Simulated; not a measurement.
# BP (honeycomb monolayer): converging the G0W0 gap

Aim: see how the G0W0 gap of BP (honeycomb monolayer) on PBE moves with empty bands and screening cutoff, and what each rung costs.

Main program and level: unnamed code; G0W0 on PBE, plane waves, PAW; PAW set soft_1.

## Step 1: The structure

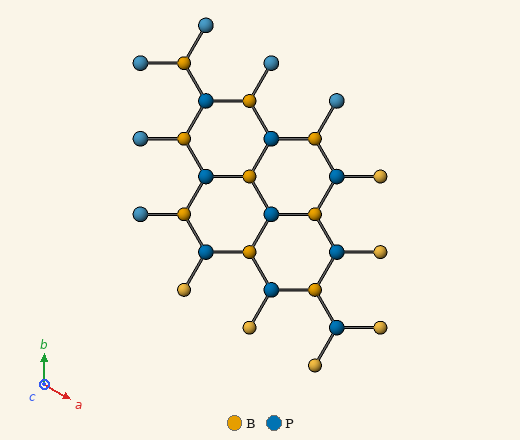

Start, viewed from above; boron orange, phosphorus blue. 3×3×1 cells are drawn. Some periodic images of atoms are drawn too.

The cell holds 2 atoms: 1 B and 1 P. Its edges and angles: a = 3.213 Å, b = 3.213 Å, c = 23.200 Å, α = 90.0°, β = 90.0°, γ = 120.0°. Vacuum lies along c.

The structure was relaxed with PBE. The runs that relaxed it are not among those shown. The Coulomb interaction is cut off across the vacuum.

## Step 2: 66 empty bands, screening to 27 eV

G0W0 replaces the xc potential by the self-energy, built once from these orbitals. Only a window of levels is corrected, while the sums run over the empty bands that the input names. This step takes PAW set soft_1 files.

Input file input.yaml:

```yaml
crystal:
  lattice:
    - [3.2134492997, 0.0, 0.0]
    - [-1.6067246498, 2.7829287273, 0.0]
    - [0.0, 0.0, 23.2]
  atoms:
    - { symbol: B, position: [0.3333333333, 0.6666666667, 0.4999992744] }
    - { symbol: P, position: [0.6666666667, 0.3333333333, 0.5000007256] }
  periodic: [true, true, false]
kpoints:
  mp_grid: { grid: [6, 6, 1] }
hamiltonian:
  xc: pbe
  pseudopotentials: { kind: paw, paw: { folder: soft_1 } }
scf:
  occupations: { method: fixed }
gw:
  n_empty_bands: 66
  ecut_chi: 27.0
  qp_bands: [v2, c2]
  qp_kpoints: band_edges
  screening: { model: contour_deformation }
```

Started as:

```bash
dft run input.yaml --threads 4 --pin off --max-ram 17510MiB --backend cpu --events-out ev --progress --plain --runs-dir out
```

Numbers of over 12 decimals in the logs are rounded to 6 here.

Log:

```text
Warning: the atoms were moved onto the symmetric positions of the space group found under crystal.symmetry.tolerance 1.0e-5 (fractional; no operation is sought that the atoms, as they stand in a round, miss by more than twice it, and no atom is moved by as much as it), and the run uses the moved positions. Before a round's move an operation carried an atom to 3.37e-5 Å from where it should land, the largest such dist [...]
Engine: dft, aarch64-unknown-linux-gnu
Pseudopotentials: kind: paw
Pseudopotential: B, paw, valence charge 3, recommended cutoff 420 eV (normal), soft_1/B.paw
Pseudopotential: P, paw, valence charge 5, recommended cutoff 420 eV (normal), soft_1/P.paw
Functional definition: PBE
  parameter kappa = 0.804
  parameter beta = 0.066725
  exchange = pbe_x(kappa = kappa, mu = beta*pi^2/3)
  correlation = pbe_c(beta = beta)
Crystal: 2 atoms, lattice volume = 207.473 Å³
Basis set: ecut = 420 eV, 4085 PW (Γ)
Bands: 8, of which v1, the nominal top of the filled ones, is band 4 counted from 1 (3 counted from 0)
Symmetry: 12 space group operations
Space group: P-6m2 (ITA 187), of the structure as read, at distance tolerance 5.9e-5 Å
k-points: 7 of 36 (time reversal used)
Non-local potential: B, projectors of the file, l = 0: 2, l = 1: 2, l = 2: 1
Non-local potential: P, projectors of the file, l = 0: 2, l = 1: 2, l = 2: 1
PAW form: soft (Blöchl's): semilocal exchange-correlation on the pseudo side does not see the compensation charge
PAW one-centre angular grid: B, 110 points (default); XC on 64 Gauss nodes
PAW one-centre angular grid: P, 110 points (default); XC on 64 Gauss nodes
Initial density: superposition of atomic densities (neutral atoms: chi_scale 0, normalization atom)
Initial wavefunctions: pseudopotential atomic-orbital guess
Functional: x = pbe(κ = 0.804, μ = 0.219515), c = pbe(β = 0.066725)
SCF iter   1: F=—  HF=-912.465675 eV  |F-HF|=—  |Δ(HF+E_count)|=         —  Δρ=3.05e-2  dr2=2.31e0  ethr=3.10e-3  ⟨swp⟩=7.6  Hψ=517  notcnv=0  defer=13
preconditioner: auto → none  [insulator: Δε(μ)=0.038 eV  Ē_g=11.974 eV  n_scr=10 (ndim 8)  ℏωp=7.3 eV  f_vac=0.766  ε∞_Penn≈1.4]
SCF iter   2: F=—  HF=-911.738589 eV  |F-HF|=—  |Δ(HF+E_count)|=   7.27e-1  Δρ=1.18e-2  dr2=2.49e-1  ethr=3.10e-3  ⟨swp⟩=3.9  Hψ=193  notcnv=0  defer=13
SCF iter   3: F=—  HF=-911.680079 eV  |F-HF|=—  |Δ(HF+E_count)|=   5.85e-2  Δρ=4.76e-3  dr2=3.00e-2  ethr=3.10e-3  ⟨swp⟩=3.1  Hψ=146  notcnv=0  defer=12
SCF iter   4: F=—  HF=-911.674631 eV  |F-HF|=—  |Δ(HF+E_count)|=   5.45e-3  Δρ=1.08e-3  dr2=1.37e-3  ethr=3.75e-4  ⟨swp⟩=3.6  Hψ=116  notcnv=0  defer=13
SCF iter   5: F=—  HF=-911.674683 eV  |F-HF|=—  |Δ(HF+E_count)|=   5.21e-5  Δρ=7.93e-5  dr2=6.97e-6  ethr=1.71e-5  ⟨swp⟩=3.3  Hψ=107  notcnv=0  defer=13
SCF iter   6: F=—  HF=-911.674686 eV  |F-HF|=—  |Δ(HF+E_count)|=   2.32e-6  Δρ=1.65e-5  dr2=3.99e-7  ethr=8.71e-8  ⟨swp⟩=3.6  Hψ=113  notcnv=0  defer=13
SCF iter   7: F=-911.674686 eV  HF=-911.674686 eV  |F-HF|=4.08e-9  |Δ(HF+E_count)|=   1.00e-7  Δρ=2.40e-6  dr2=1.27e-8  ethr=1.25e-9  ⟨swp⟩=11.9  Hψ=513  notcnv=0
SCF 1 converged in 7 iterations: F = -911.674686 eV  dr2 = 1.27e-8
  greatest PAW one-centre occupation: 0.766 electrons in one spin orbital (limit 2), on the P atom at site 1 (counted from 0), in its partial waves of l = 0
NSCF: frozen V_eff on 7 k-points
G₀W₀ screening: q 1/7
[... further progress lines ...]
SCF converged after 7 iterations
Free energy (F): -911.674686 eV
Harris-Foulkes:  -911.674686 eV  (|F-HF|=4.08e-9)
Internal energy: -911.674686 eV  (E = F + TS)
E sigma→0 (E₀):  -911.674686 eV
Fermi energy:    -5.113918 eV
--- Per-component energies (eV) ---
  E_band       = -89.088067
  E_kinetic    = 117.451494
  E_local      = -3424.662811  (includes V_loc(G=0)·N_el)
  E_nonlocal   = 40.691968
  E_hartree    = 1643.097889
  E_xc         = -104.971711
  E_vxc        = -98.471083  (∫ρ·V_xc dr)
  E_paw        = -636.392836  (= ΣΔE_a)
  E_vpaw       = -10.291466  (= ΣTr[D̂ρ^β])
  E_aug_tail   = 0.000005  (compensation charges beyond the density's cutoff)
  E_ewald      = 1453.111316
  E_smearing   = -0.000000  (= −TS)
  E_closure    = 0.000000  (closes the sum)
  Σ components = -911.674686   (vs F -911.674686, Δ=0.00e0)
--- Band table (eV; the first three rows and the last of 7) ---
  k-point 0: bands = ["-18.8002", "-9.2584", "-6.7861", "-6.7861", "-1.3602 (-1.3603°)", "-0.4726", "-0.4726", "-0.2349"]
  k-point 1: bands = ["-18.3815", "-8.8033", "-8.5832", "-7.4606", "-1.1762 (-1.1762°)", "-0.7590 (-0.7592°)", "0.2903", "1.0136"]
  k-point 2: bands = ["-17.1924", "-11.5787", "-8.4025", "-7.5022", "-1.9620", "-1.5950", "0.7163", "1.8742"]
  k-point 6: bands = ["-15.3744", "-13.0367", "-11.3846", "-5.1139", "-4.2337", "1.2593", "2.1478", "3.3212"]
  ° read free of the cell's end (the report's vacuum.weakly_bound_levels)
--- G₀W₀: contour deformation, 6 samples at zero and on the imaginary axis and 2 off it, 36 q-points, 66 empty bands' worth ---
  eigenvalues of the whole cell's RPA ε∞ on this k-mesh (on a slab, of 1 + 4πα/V) = 1.1060, 7.3493, 7.3493; static W/v taken at q = 0 is 0.382570
  bands read: the sum over 70 bands ends inside a degenerate multiplet in 1 slot, whose members it reads at an even weight; the widest, k=0: bands 70 to 71 (counted from 1) at 1/2 each
  gw.qp_kpoints: band_edges: 6 of 7 stored k-points solved, in 2 passes; an edge of the gap read off the rows below is read off those points alone
    valence top: of the k-points left out ik 4 came nearest to being solved in a further pass, in band 4 (counted from 1, as in the quasiparticle table): it holds the edge there only if its correction is more favourable than any solved in that band by at least 2.774 eV; those differ by 0.203 eV
    conduction bottom: of the k-points left out ik 4 came nearest to being solved in a further pass, in band 6 (counted from 1, as in the quasiparticle table): it holds the edge there only if its correction is more favourable than any solved in that band by at least 3.465 eV; those differ by 1.551 eV
  `?` marks the rows in doubt; gw_qp.tsv's column doubts and the gw_qp event give each row's grounds
    ik  band        ε_KS         Σx   Σc(E_QP)       V_xc       Z   E_QP_lin       E_QP  E_QP is
     0     3     -6.7861   -17.7456     2.7999   -15.1305  0.6237    -6.6054    -6.6013  root
     0     4     -6.7861   -17.7456     2.7999   -15.1305  0.6237    -6.6054    -6.6013  root
     0     5     -1.3602    -1.6846    -2.4979    -4.2402  0.6994    -1.3021    -1.3025  root
     0     6     -0.4726    -7.7077    -3.7954   -13.2103  0.6122     0.5787     1.2345  root ?
     1     3     -8.5832   -18.1599     3.3862   -14.8583  0.5867    -8.4999    -8.4986  root ?
     1     4     -7.4606   -17.7247     2.9770   -14.8858  0.6148    -7.3249    -7.3226  root
     1     5     -1.1762    -6.8569    -4.2240   -11.8211  0.6275    -0.2915    -0.4361  root ?
     1     6     -0.7590    -2.3245    -2.7008    -5.1819  0.6884    -0.5992    -0.6025  root
     2     3     -8.4025   -17.9176     3.3286   -14.6729  0.5977    -8.3192    -8.3187  root ?
     2     4     -7.5022   -14.0066     2.5695   -11.4193  0.5610    -7.5201    -7.5200  root ?
     2     5     -1.9620    -7.7046    -4.2850   -12.7427  0.6295    -1.0561    -1.2088  root ?
     2     6     -1.5950    -6.7886    -4.2572   -11.6924  0.5568    -0.9051    -0.9484  root ?
     3     3     -8.7694   -18.0237     3.4770   -14.6132  0.5957    -8.7035    -8.7029  root ?
     3     4     -6.1703   -13.6861     1.7433   -12.0156  0.6104    -6.0981    -6.0974  root
     3     5     -3.6519    -7.1309    -3.1668   -10.8847  0.6295    -2.9926    -3.0649  root
     3     6     -2.2867    -7.7450    -4.2123   -12.6895  0.6282    -1.4167    -1.5545  root ?
     5     3     -9.9958   -17.7877     3.8263   -13.9908  0.5602    -9.9665    -9.9664  root ?
     5     4     -6.3459   -13.4565     1.7240   -11.7903  0.6066    -6.2886    -6.2881  root
     5     5     -3.0860    -7.5077    -3.3948   -11.5428  0.6166    -2.3492    -2.4457  root
     5     6     -0.2472    -7.4911    -4.7145   -12.9936  0.5867     0.6536     0.5407  root ?
     6     3    -11.3846   -17.5540     4.3526   -13.2274  0.5073   -11.3587   -11.3585  root ?
     6     4     -5.1139   -13.7041     1.1289   -12.7303  0.6275    -4.9616    -4.9588  root
     6     5     -4.2337    -7.4721    -2.9052   -11.0068  0.6279    -3.5123    -3.6041  root
     6     6      1.2593    -3.4068    -3.9278    -7.7591  0.7044     1.7105     1.6839  root
```

The job ended after 5.5 s (4 threads of Arm Neoverse V1, shared host; peak memory 0.51 GiB; 20 s of CPU time).

This step gave:

```yaml
bands_summed: 70
plane_waves_in_the_screening_matrix: 85
q_points_in_the_mesh: 36
g0w0_gap_on_the_mesh: 1.355 eV
k_of_the_valence_top: 0.3333, 0.3333, 0
k_of_the_conduction_bottom: 0.3333, 0.3333, 0
starting_gap_on_the_mesh: 0.8803 eV
z_at_the_valence_top: 0.6275
z_at_the_conduction_bottom: 0.6279
least_direct_g0w0_gap_on_the_computed_points: 1.355 eV
```

The gap on the mesh goes from 0.88 eV to 1.35 eV, a correction of +0.47 eV. Between the two edge states, bare exchange in place of the xc potential would open the gap by 4.51 eV, and correlation takes back 4.03 eV.

## Step 3: 186 empty bands, screening to 54 eV

Bands and screening cutoff are moved together, since each hides the error of the other.

input.yaml: that of step 2 with these lines changed.

```diff
@@ -17,4 +17,4 @@
 gw:
-  n_empty_bands: 66
-  ecut_chi: 27.0
+  n_empty_bands: 186
+  ecut_chi: 54.0
   qp_bands: [v2, c2]
```

Log:

```text
[...]
Crystal: 2 atoms, lattice volume = 207.473 Å³
Basis set: ecut = 420 eV, 4085 PW (Γ)
Bands: 8, of which v1, the nominal top of the filled ones, is band 4 counted from 1 (3 counted from 0)
Symmetry: 12 space group operations
[...]
k-points: 7 of 36 (time reversal used)
[...]
SCF iter   1: F=—  HF=-912.465675 eV  |F-HF|=—  |Δ(HF+E_count)|=         —  Δρ=3.05e-2  dr2=2.31e0  ethr=3.10e-3  ⟨swp⟩=7.6  Hψ=517  notcnv=0  defer=13
[...]
SCF iter   7: F=-911.674686 eV  HF=-911.674686 eV  |F-HF|=4.08e-9  |Δ(HF+E_count)|=   1.00e-7  Δρ=2.40e-6  dr2=1.27e-8  ethr=1.25e-9  ⟨swp⟩=11.9  Hψ=513  notcnv=0
SCF 1 converged in 7 iterations: F = -911.674686 eV  dr2 = 1.27e-8
[...]
NSCF: frozen V_eff on 7 k-points
G₀W₀ screening: q 1/7
[... further progress lines ...]
SCF converged after 7 iterations
Free energy (F): -911.674686 eV
[...]
Internal energy: -911.674686 eV  (E = F + TS)
E sigma→0 (E₀):  -911.674686 eV
Fermi energy:    -5.113918 eV
[...]
--- Band table (eV; the first three rows and the last of 7) ---
[...]
° read free of the cell's end (the report's vacuum.weakly_bound_levels)
[...]
0     3     -6.7861   -17.7456     2.5045   -15.1305  0.6175    -6.8982    -6.8967  root
     0     4     -6.7861   -17.7456     2.5045   -15.1305  0.6175    -6.8982    -6.8967  root
     0     5     -1.3602    -1.6846    -2.5437    -4.2402  0.6990    -1.3483    -1.3483  root
     0     6     -0.4726    -7.7077    -4.8564   -13.2103  0.6083     0.2718     0.1736  root
     1     3     -8.5832   -18.1599     3.1586   -14.8583  0.5776    -8.7296    -8.7262  root ?
     1     4     -7.4606   -17.7247     2.6994   -14.8858  0.6093    -7.6029    -7.6001  root
     1     5     -1.1762    -6.8569    -4.4064   -11.8211  0.6225    -0.5542    -0.6185  root
     1     6     -0.7590    -2.3245    -2.7691    -5.1819  0.6877    -0.6698    -0.6708  root
     2     3     -8.4025   -17.9176     3.0701   -14.6729  0.5925    -8.5811    -8.5772  root ?
     2     4     -7.5022   -14.0066     2.3824   -11.4193  0.5532    -7.7153    -7.7071  root ?
     2     5     -1.9620    -7.7046    -4.4597   -12.7427  0.6240    -1.3139    -1.3834  root
     2     6     -1.5950    -6.7886    -4.5576   -11.6924  0.5478    -1.2374    -1.2488  root ?
     3     3     -8.7694   -18.0237     3.2223   -14.6132  0.5915    -8.9628    -8.9576  root ?
     3     4     -6.1703   -13.6861     1.4871   -12.0156  0.6006    -6.3585    -6.3536  root
     3     5     -3.6519    -7.1309    -3.4120   -10.8847  0.6226    -3.2912    -3.3100  root
     3     6     -2.2867    -7.7450    -4.3794   -12.6895  0.6199    -1.6635    -1.7216  root
     6     3    -11.3846   -17.5540     4.1646   -13.2274  0.5093   -11.5526   -11.5465  root ?
     6     4     -5.1139   -13.7041     0.8446   -12.7303  0.6186    -5.2451    -5.2430  root
     6     5     -4.2337    -7.4721    -3.1741   -11.0068  0.6205    -3.8527    -3.8731  root
     6     6      1.2593    -3.4068    -4.1449    -7.7591  0.6806     1.4704     1.4667  root
```

Run time: 20 s. Hardware: 4 threads; peak memory 1.1 GiB; 73 s of CPU time.

This step gave:

```
bands summed                                 : 190
plane waves in the screening matrix          : 165
q-points in the mesh                         : 36
G0W0 gap on the mesh                         : 1.370 eV
k of the valence top                         : 0.3333, 0.3333, 0
k of the conduction bottom                   : 0.3333, 0.3333, 0
starting gap on the mesh                     : 0.8803 eV
Z at the valence top                         : 0.6186
Z at the conduction bottom                   : 0.6205
least direct G0W0 gap on the computed points : 1.370 eV
```

Against the run with 6×6×1 mesh, 66 empty bands, screening to 27 eV, PAW set soft_1 files, the gap moves by +0.015 eV.

## Step 4: 402 empty bands, screening to 90 eV

input.yaml: that of step 3 with these lines changed.

```diff
@@ -16,5 +16,6 @@
   occupations: { method: fixed }
+  convergence: { dr2_threshold: 1.0e-10 }
 gw:
-  n_empty_bands: 186
-  ecut_chi: 54.0
+  n_empty_bands: 402
+  ecut_chi: 90.0
   qp_bands: [v2, c2]
```

Log:

```text
[...]
Crystal: 2 atoms, lattice volume = 207.473 Å³
Basis set: ecut = 420 eV, 4085 PW (Γ)
Bands: 8, of which v1, the nominal top of the filled ones, is band 4 counted from 1 (3 counted from 0)
Symmetry: 12 space group operations
[...]
k-points: 7 of 36 (time reversal used)
[...]
3     5     -3.6518    -7.1308    -3.5520   -10.8846  0.6189    -3.4444    -3.4500  root
     3     6     -2.2866    -7.7450    -4.5315   -12.6894  0.6188    -1.8459    -1.8736  root
     6     3    -11.3844   -17.5540     4.0247   -13.2274  0.5078   -11.7096   -11.6862  root ?
     6     4     -5.1138   -13.7042     0.6809   -12.7303  0.6142    -5.4194    -5.4068  root
     6     5     -4.2335    -7.4720    -3.3237   -11.0068  0.6167    -4.0164    -4.0224  root
     6     6      1.2594    -3.4067    -4.2323    -7.7591  0.6798     1.3806     1.3794  root
[key lines of the parts left out:]
SCF converged after 9 iterations
Free energy (F): -911.674686 eV
Fermi energy:    -5.113835 eV
```

It took 91 s on 4 threads; peak memory 2.7 GiB; 5.8 min of CPU time.

This step gave:

```yaml
bands_summed: 406
plane_waves_in_the_screening_matrix: 425
g0w0_gap_on_the_mesh: 1.384 eV
k_of_the_valence_top: 0.3333, 0.3333, 0
k_of_the_conduction_bottom: 0.3333, 0.3333, 0
starting_gap_on_the_mesh: 0.8803 eV
least_direct_g0w0_gap_on_the_computed_points: 1.384 eV
```

Against the run with 6×6×1 mesh, 186 empty bands, screening to 54 eV, PAW set soft_1 files, the gap moves by +0.014 eV.

## Step 5: 738 empty bands, screening to 135 eV

input.yaml: that of step 4 with these lines changed.

```diff
@@ -16,6 +16,5 @@
   occupations: { method: fixed }
-  convergence: { dr2_threshold: 1.0e-10 }
 gw:
-  n_empty_bands: 402
-  ecut_chi: 90.0
+  n_empty_bands: 738
+  ecut_chi: 135.0
   qp_bands: [v2, c2]
```

Log:

```text
[...]
Crystal: 2 atoms, lattice volume = 207.473 Å³
Basis set: ecut = 420 eV, 4085 PW (Γ)
Bands: 8, of which v1, the nominal top of the filled ones, is band 4 counted from 1 (3 counted from 0)
Symmetry: 12 space group operations
[...]
k-points: 7 of 36 (time reversal used)
[...]
3     5     -3.6519    -7.1309    -3.6272   -10.8847  0.6178    -3.5232    -3.5253  root
     3     6     -2.2867    -7.7450    -4.6225   -12.6895  0.6197    -1.9481    -1.9647  root
     6     3    -11.3846   -17.5540     3.9448   -13.2274  0.5072   -11.8058   -11.7663  root ?
     6     4     -5.1139   -13.7041     0.5940   -12.7303  0.6132    -5.5167    -5.4937  root
     6     5     -4.2337    -7.4721    -3.4011   -11.0068  0.6156    -4.0979    -4.1001  root
     6     6      1.2593    -3.4068    -4.2727    -7.7591  0.6840     1.3396     1.3390  root
[key lines of the parts left out:]
SCF converged after 7 iterations
Free energy (F): -911.674686 eV
Fermi energy:    -5.113918 eV
```

Elapsed: 5.4 min, on 4 threads; peak memory 6.3 GiB.

This step gave:

- bands summed: 742
- plane waves in the screening matrix: 661
- G0W0 gap on the mesh: 1.394 eV
- k of the valence top: 0.3333, 0.3333, 0
- k of the conduction bottom: 0.3333, 0.3333, 0
- starting gap on the mesh: 0.8803 eV
- least direct G0W0 gap on the computed points: 1.394 eV

Against the run with 6×6×1 mesh, 402 empty bands, screening to 90 eV, PAW set soft_1 files, the gap moves by +0.009 eV.

(Continued in part 2 of 2.)

[Paths, hosts, dates, memory and timing lines, banners, echoed tables and standing remarks are left out of the program output.]

[Logs are printed without paths, hosts, clocks, repeated set-up lines and the standing remarks that a program may print on its own settings, such as how far it seeks lower states.]

[Runs of the session that timed out or met a known fault of the program may be left out.]

[Cells called generated may have been cut or substituted from an entry of the Crystallography Open Database or the Materials Project.]

[Hosts, paths, dates, database ids (printed as entryN), source tags and the programs' standing remarks are cut or masked in the printed files.]
